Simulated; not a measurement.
# Calculations on CH6BNSi

Part 1: Relaxation

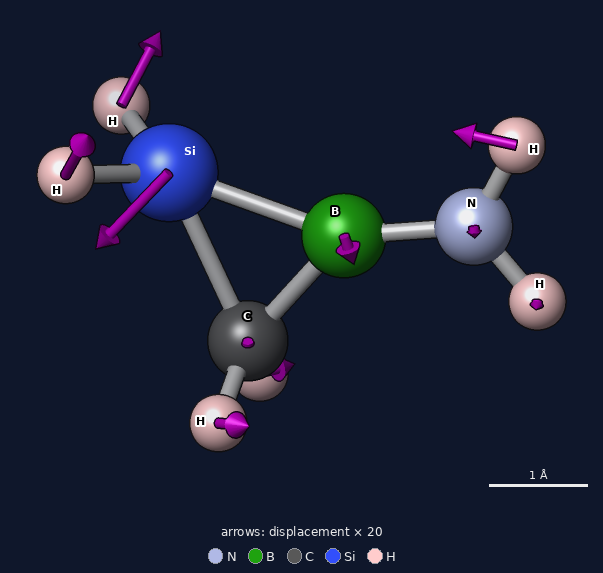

This is a relaxation of CH$_{6}$BNSi. The starting structure is drawn; purple arrows show the displacements, magnified 20 times. The two geometries are superimposed by the best rigid fit.

Style: ball-and-stick. Shown at a tilt.

The run was meant to prepare an end point of a later path (torsion) calculation, from a guessed geometry; whether the relaxed structure still is that end point isn't judged here.

Theory: RKS BHLYP/def2-SVP. Set-up: no spin polarisation; force threshold 0.015 eV/Å; at most 40 steps.

What happened in the run?

The energy falls by 0.054 eV in 5 accepted moves (6 points after the start). Largest force component: 0.66 eV/Å at the start, 0.0029 eV/Å at the end. The line search rejected the trial step at point 4 of the run, counted from 0. The largest move after the best rigid fit is that of the Si atom, 0.060 Å. By element the largest moves are Si 0.060 Å, H 0.051 Å, B 0.018 Å, N 0.007 Å, C 0.005 Å. Near-neighbour distances that change, for instance: B–Si 1.915 → 1.950 Å, C–Si 1.927 → 1.908 Å, H–Si 1.464 → 1.478 Å, C–H 1.083 → 1.092 Å. Among the angles between lasting bonds that change: H–Si–H 109.4° → 112.2°, C–Si–H 114.3° → 116.6°, C–Si–H 114.2° → 116.5°.

Part 2: Relaxation

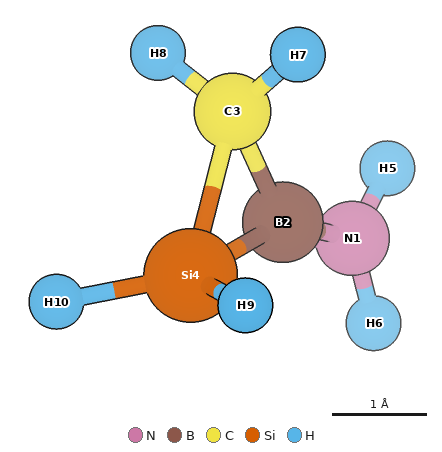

CH6BNSi, before the relaxation. Style: ball-and-stick. Shown from a free direction.

The run was meant to prepare an end point of a later path (torsion) calculation, from a guessed geometry; whether the relaxed structure still is that end point isn't judged here.

The calculation used RKS BHLYP/def2-SVP.

Input
```yaml
crystal:
  periodic: [false, false, false]
  atoms:
    - { symbol: "N", position_ang: [-1.54172, 0.47285, -1.02953] }
    - { symbol: B, position_ang: [-0.41451, 0.21574, -0.28384] }
    - { symbol: C, position_ang: [0.69396, 1.0243, 0.4797] }
    - { symbol: Si, position_ang: [0.91654, -0.8893, 0.53787] }
    - { symbol: H, position_ang: [-1.89953, 1.39334, -1.23121] }
    - { symbol: H, position_ang: [-2.11012, -0.25433, -1.43826] }
    - { symbol: H, position_ang: [1.40433, 1.61723, -0.08396] }
    - { symbol: H, position_ang: [0.43995, 1.54232, 1.3967] }
    - { symbol: H, position_ang: [2.13077, -1.37491, -0.12033] }
    - { symbol: H, position_ang: [0.82944, -1.46173, 1.88202] }
basis:
  gaussian: { orbitals: def2-SVP }
hamiltonian:
  xc: { name: BHLYP }
relax:
  f_tol: 0.015
  max_steps: 40
```

Command:
```bash
dft run input.yaml --threads 1 --pin off --max-ram 2048MiB --backend cpu --events-out ev --progress --plain --runs-dir out
```

Q: Where does the relaxation end?

A: The atom that moves furthest after the best rigid fit is Si4 (0.062 Å). Largest moves by element: Si 0.062 Å, H 0.046 Å, B 0.013 Å, C 0.004 Å, N 0.003 Å. Some distances before and after: B2–Si4 1.915 → 1.950 Å, C3–Si4 1.927 → 1.908 Å, Si4–H10 1.464 → 1.478 Å, C3–H7 1.083 → 1.092 Å. Bond angles that change, for instance: H9–Si4–H10 109.4° → 112.2°, C3–Si4–H9 114.3° → 116.6°, C3–Si4–H10 114.2° → 116.4°. Over 5 geometry steps the energy falls by 0.055 eV. Largest force component: 0.79 eV/Å at the start, 0.0059 eV/Å at the end. Cost: 26 s on 1 thread of Arm Neoverse V1, with other jobs on the host, peak memory 0.17 GiB.

History of the run:

```json
{"step": "0", "E − E(0), eV": "0.0000", "largest force component, eV/Å": "0.7870"}
{"step": "1", "E − E(0), eV": "-0.0508", "largest force component, eV/Å": "0.1903"}
{"step": "2", "E − E(0), eV": "-0.0545", "largest force component, eV/Å": "0.0792"}
{"step": "3", "E − E(0), eV": "-0.0551", "largest force component, eV/Å": "0.0331"}
{"step": "4", "E − E(0), eV": "-0.0552", "largest force component, eV/Å": "0.0150"}
{"step": "5", "E − E(0), eV": "-0.0552", "largest force component, eV/Å": "0.0059"}
```

Final geometry:

```xyz
10

N    -1.5424    0.4700   -1.0286
B    -0.4123    0.2286   -0.2863
C     0.6939    1.0278    0.4771
Si    0.9622   -0.8594    0.5676
H    -1.8833    1.3986   -1.2158
H    -2.1003   -0.2623   -1.4307
H     1.3981    1.6222   -0.1094
H     0.4090    1.5434    1.3971
H     2.1323   -1.3977   -0.1573
H     0.7918   -1.4855    1.8954
```

The end point in the same view:

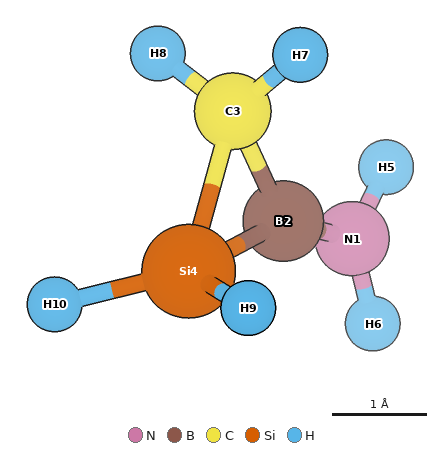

Part 3: Path

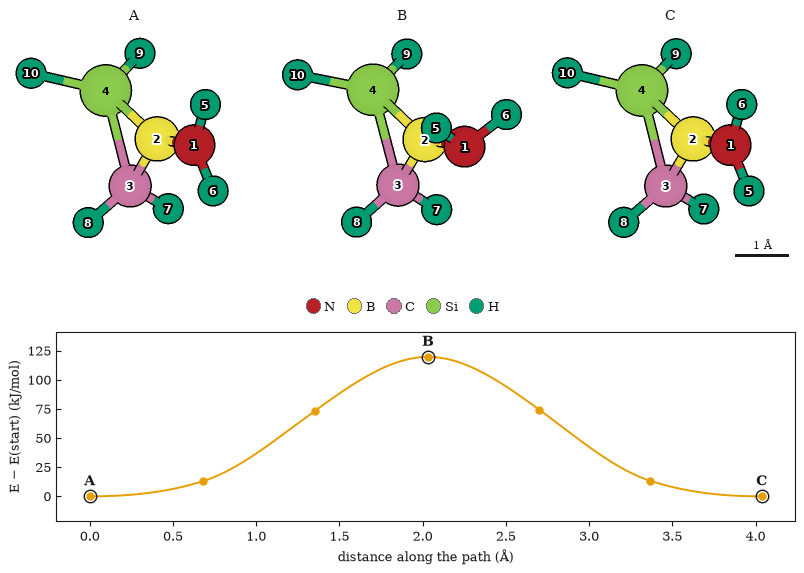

A nudged-elastic-band calculation for CH₆BNSi. Images are numbered from 0 (start) to 6 (end). Frames A to C are images 0, 3, 6. A ball-and-stick model, seen from a free direction.

The calculation used RKS BHLYP/def2-SVP. Settings: 5 movable images; climbing image; force threshold 0.05 eV/Å; iteration limit 60; starting path through a guess of the saddle point.

**What happens along the path, and what is the barrier?**

The barrier is about 119.8 kJ/mol in both directions, with image 3 at the top; the ends have the same energy. The motion is a rotation about the N1–B2 bond by about 180°. No bond forms or breaks between the ends. Among the angles between lasting bonds that change up to the highest image: B2–N1–H5 123.1° → 109.6°, H5–N1–H6 114.1° → 103.4°. The band converged in 7 iterations. The largest component of the band force went from 17 to 0.044 eV/Å. The climbing image converged on the top of the path. Its vibrational analysis gives 2 imaginary modes over 30i cm⁻¹, so it isn't confirmed as a transition state.

The run took 2.4 min on 1 thread of Arm Neoverse V1, on a shared host, peak memory 0.17 GiB.
